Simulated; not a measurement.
# ClH3OSi···HCl···H2O: what the fields show

Input

```
crystal:
  periodic: [false, false, false]
  atoms:
    - {symbol: Si, position_ang: [-0.176710, 1.588761, -0.072195]}
    - {symbol: Cl, position_ang: [-0.317942, -1.243603, -2.324922]}
    - {symbol: H, position_ang: [0.515677, 1.894732, -1.337338]}
    - {symbol: H, position_ang: [-1.523719, 1.017143, -0.220696]}
    - {symbol: Cl, position_ang: [-0.319118, 3.360288, 0.958096]}
    - {symbol: H, position_ang: [0.295371, -1.312649, 0.806165]}
    - {symbol: O, position_ang: [0.669387, 0.501602, 0.844182]}
    - {symbol: H, position_ang: [-0.156427, -1.805211, -1.135055]}
    - {symbol: O, position_ang: [0.103670, -2.205948, 0.471519]}
    - {symbol: H, position_ang: [1.577739, 0.724503, 1.060799]}
    - {symbol: H, position_ang: [-0.667929, -2.519619, 0.949345]}
basis:
  gaussian: {orbitals: def2-TZVPP}
hamiltonian: {xc: pbe0, dispersion: d4}
output: {orbitals: {seedname: orbitals}}
```

Command:

```sh
dft run in.yaml --threads 8 --pin off --events-out ev --progress --plain --max-ram 19148MiB
```

The product side of a reaction path; geometry: PBE0-D4/def2-TZVP.

These are results of an electronic-structure code, RKS PBE0-D4/def2-TZVPP, not measurements.

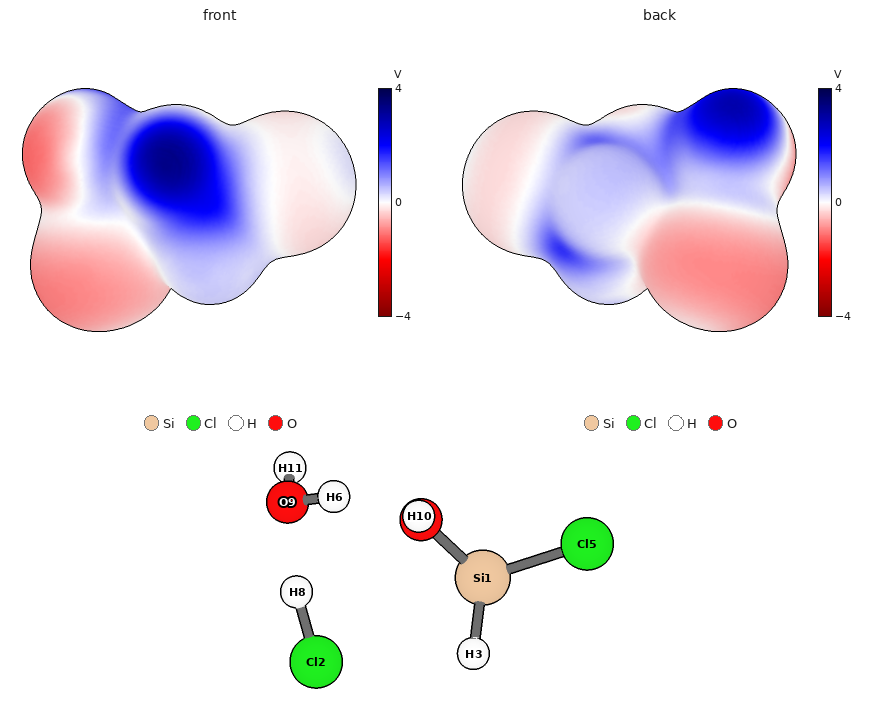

Figure 1. The electrostatic potential painted on the density surface at 0.002 e/bohr³, seen from the front and from behind; the colour scale runs from red (negative) to blue (positive). The bare structure is drawn below in the same view.

Where is the surface potential most negative and most positive?

Answer. The most negative region (about −1.1 V) lies over O9, the most positive (about +3.3 V) over H10. O9 is a likely acceptor of a hydrogen bond.

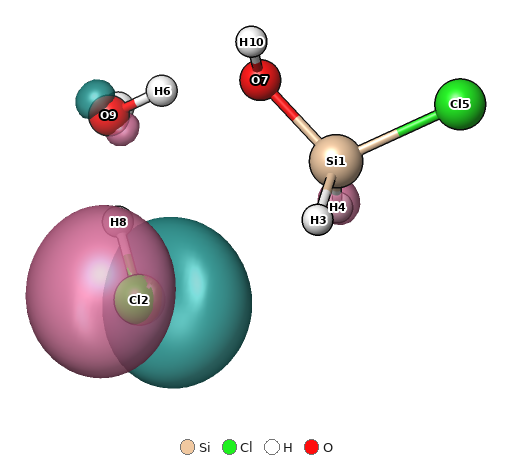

Figure 2. One frontier orbital at ±0.1 Å⁻³ᐟ² (teal and pink are the two phases), seen at a tilt.

Which orbital is it: HOMO or LUMO?

Answer. The HOMO, at −8.60 eV. Its weight (Hirshfeld) is mainly on Cl2 (about 90 %); largely a lone pair of Cl2.

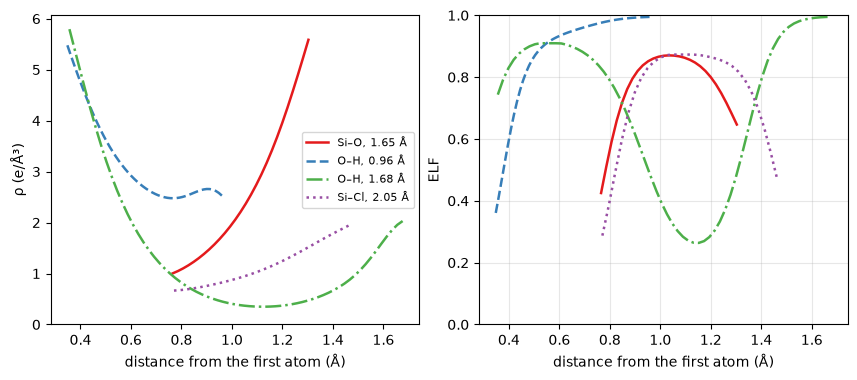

Figure 3. Total electron density and electron localisation function along straight lines between neighbouring atoms. The curves leave out the atomic cores.

What can be read from the curves?

Answer. Si–O (1.65 Å): ρ is about 1.2 e/Å³ halfway; the ELF peaks at about 0.85 between the atoms: a polar covalent bond.
O–H (0.96 Å): ρ at the midpoint is about 3.8 e/Å³; the ELF climbs to about 1 towards the hydrogen, as it does in any bond to H (an ordinary covalent bond to hydrogen).
O9···H8 (1.68 Å): the density falls to about 0.35 e/Å³ on the way; the ELF dips to about 0.25 between them.
Si–Cl (2.05 Å): the density is about 0.91 e/Å³ at the midpoint; the ELF peaks at about 0.85 between the atoms (a polar covalent bond).

Timing: the PBE0-D4/def2-TZVPP run behind this (11 atoms in its input) took 5.5 s (wall time) on 8 threads of Intel Xeon at 2.5 GHz. The host was shared, and the program was a development build.
